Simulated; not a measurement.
## Electronic structure of CH$_{4}$F$_{3}$NOW in real space

| atom | x (Å) | y (Å) | z (Å) |
| --- | --- | --- | --- |
| C | 0.9882 | -0.7972 | 1.6829 |
| F | 0.5871 | 2.4544 | -0.7048 |
| F | -1.6775 | 1.5266 | -0.1151 |
| F | 1.2327 | 0.4462 | -2.0784 |
| N | 0.4585 | -0.1534 | 0.5404 |
| O | -1.2167 | -0.4756 | -1.7661 |
| W | -0.1297 | 0.7124 | -0.8085 |
| H | 0.6694 | -1.8518 | 1.7140 |
| H | 0.6374 | -0.2988 | 2.6012 |
| H | 2.0898 | -0.7657 | 1.6648 |
| H | -1.4919 | -1.3913 | -1.6675 |

Geometry: PBE0-D4/def2-SVP; core potentials replace the inner electrons of W.

These are results of isolated molecule in a Gaussian basis; Kohn-Sham density functional theory, functional PBE0, not measurements.

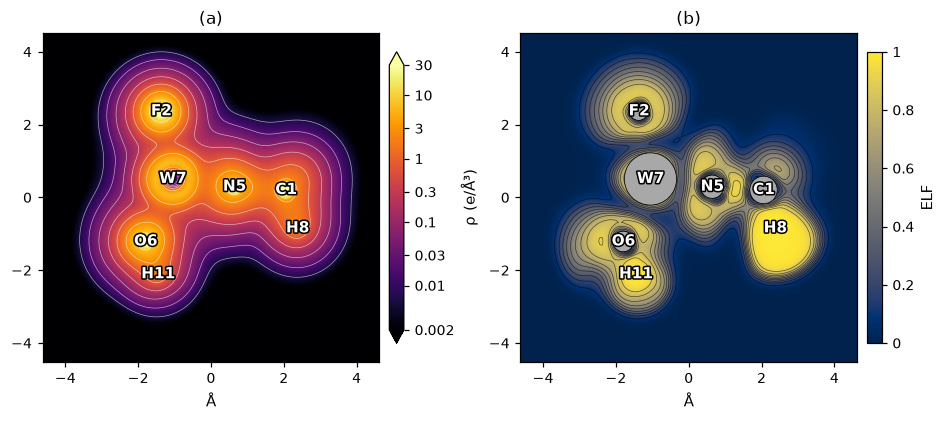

Figure 1. (a) electron density; (b) electron localisation function on the plane of atoms F2, W7 and O6. Grey discs cover the atomic cores in the ELF map.

Q: What does the map show?

A: The section cuts through C, F, N, O, W and H sites. C–N (1.41 Å): the density is about 2 e/Å³ at the midpoint; the ELF peaks at about 0.95 between the atoms, as expected for a covalent bond. W–N (1.71 Å): ρ is about 1.8 e/Å³ halfway; the ELF peaks at about 0.75 in the valence shell of N, 0.5 Å from its nucleus, and drops to about 0.30 between the two atoms. W–O (1.87 Å): ρ at the midpoint is about 1.1 e/Å³; the ELF peaks at about 0.85 in the valence shell of O, 0.5 Å from its nucleus, and drops to about 0.25 between the two atoms. W–F (1.89 Å): ρ is about 1 e/Å³ halfway; the ELF peaks at about 0.85 in the valence shell of F, 0.5 Å from its nucleus, and drops to about 0.20 between the two atoms. O–H (0.96 Å): ρ is about 3.7 e/Å³ halfway; the ELF climbs to about 1 towards the hydrogen, as it does in any bond to H; a covalent bond by its length.

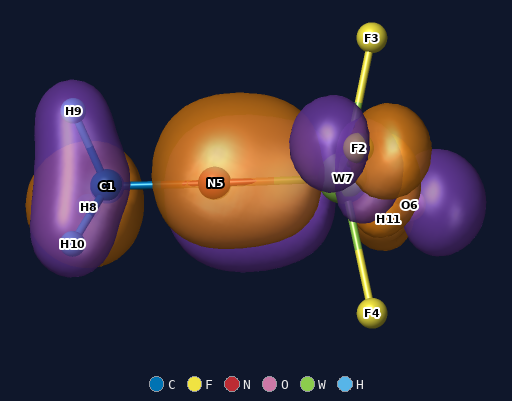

Figure 2. The HOMO−1 at ±0.1 Å⁻³ᐟ² (orange and purple are the two phases), seen from one side.

Q: Where does this orbital lie, and at what energy?

A: Its weight (Hirshfeld) is mainly on N5 (about 40 %), W7 (about 20 %), C1 (about 10 %), F2 (about 10 %), O6 (about 5 %) and H8 (about 5 %). Its energy is −9.11 eV.

Timing: the run behind this (11 atoms in its input) took 10 s on 2 threads of Arm Neoverse V2. Command: `dft run input.yaml --threads 2 --pin off --max-ram 6090MiB --events-out events.jsonl --progress --plain --runs-dir runs`. The host was shared with other jobs. The program was a development build.
